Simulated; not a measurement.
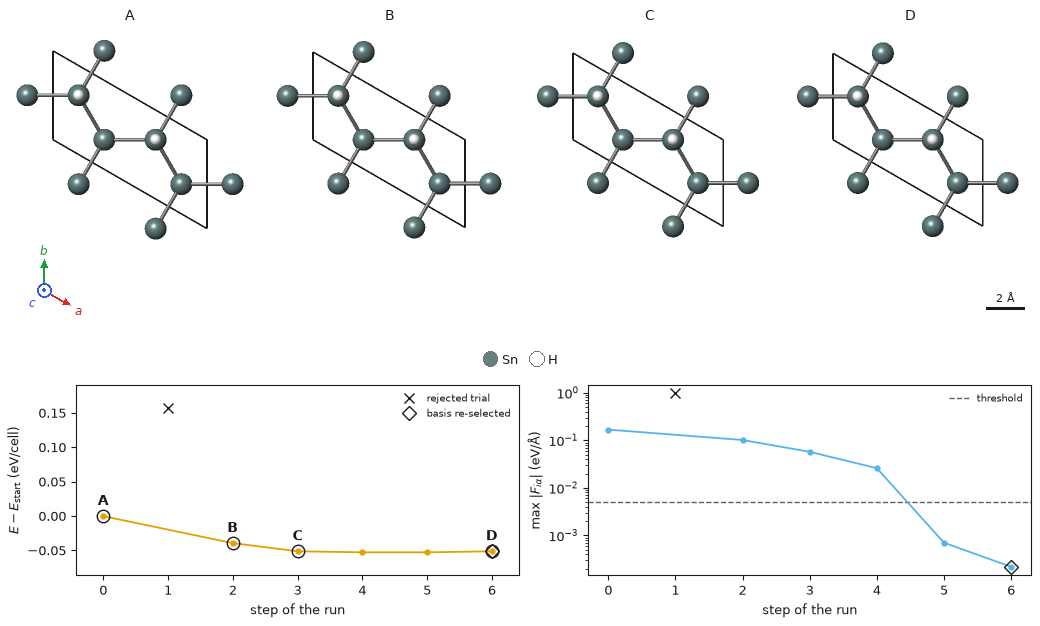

Frames of a relaxation of a slab of composition SnH, marked on the history of the run. A ball-and-stick model of the 2 × 1 repeat of the cell, outlined in the plane, without the vacuum, seen along the c axis.

All numbers below come from an electronic-structure code, DFT, LDA, plane waves, PAW.

Input file:
```yaml
crystal:
  lattice:
    - [4.7134077422, 0.0, 0.0]
    - [-2.3567038711, 4.0819308431, 0.0]
    - [0.0, 0.0, 32.366933336]
  atoms:
    - { symbol: Sn, position: [0.3333333333, 0.6666666667, 0.3216805084] }
    - { symbol: Sn, position: [0.6666666667, 0.3333333333, 0.2962340711] }
    - { symbol: H, position: [0.3333333333, 0.6666666667, 0.3753505311] }
    - { symbol: H, position: [0.6666666667, 0.3333333333, 0.2425640483] }
  periodic: [true, true, false]
kpoints:
  mp_grid: { grid: [6, 6, 1] }
hamiltonian:
  xc: lda
scf:
  occupations: { method: fermi_dirac, width: 0.02 }
relax:
  f_tol: 0.005
  cell: {}
output:
  write_density: true
  write_potential: true
  elf: true
  volumetric_format: npy
```

Command:
```bash
dft run input.yaml --threads 4 --pin off --max-ram 5529MiB --backend cpu --events-out ev --progress --plain --runs-dir out
```

**Describe the path.**

After 4 accepted moves (6 points after the start) the energy has fallen by 51.1 meV per cell of the calculation. The largest force component goes from 0.17 to 0.00022 eV/Å. The line search rejected the trial step at point 1 of the run, counted from 0. The SCF was repeated once at an unchanged geometry on a basis and grid sized afresh for the cell, which shifted the energy by 1.6 meV per cell of the calculation at most. The largest moves relative to the cell and the layer's centre, 0.018 Å, are those of H3 and H4. H3 goes along the normal (−c). By element the largest moves are H 0.018 Å, Sn 0.001 Å. In the plane the drawn cell goes a 9.427 → 9.162 Å (−2.8 %), b 4.713 → 4.581 Å (−2.8 %). Some distances before and after: Sn1–Sn2 2.843 → 2.769 Å, Sn1–H3 1.737 → 1.721 Å. Energy changes below include the shifts from bases selected anew. From step 0 to 2: H atoms move most (0.04 Å), energy −39.3 meV per cell of the calculation. From step 2 to 3: energy −11.8 meV per cell of the calculation. From step 3 to 6: energy +0.0 meV per cell of the calculation.

```csv
step,"E − E(0), meV/atom","largest force component, eV/Å",note
0,0.00,0.1680,
1,39.36,0.9698,rejected
2,-9.83,0.1016,
3,-12.79,0.0574,
4,-13.17,0.0260,
5,-13.18,0.0007,
6,-12.78,0.0002,"same geometry, new basis"
```

The LDA relaxation behind this (4 atoms in its input) needed 9 s (wall time) on 4 threads of Arm Neoverse V2, with a peak memory of 0.74 GiB. The host was shared with other jobs. The program was a development build.
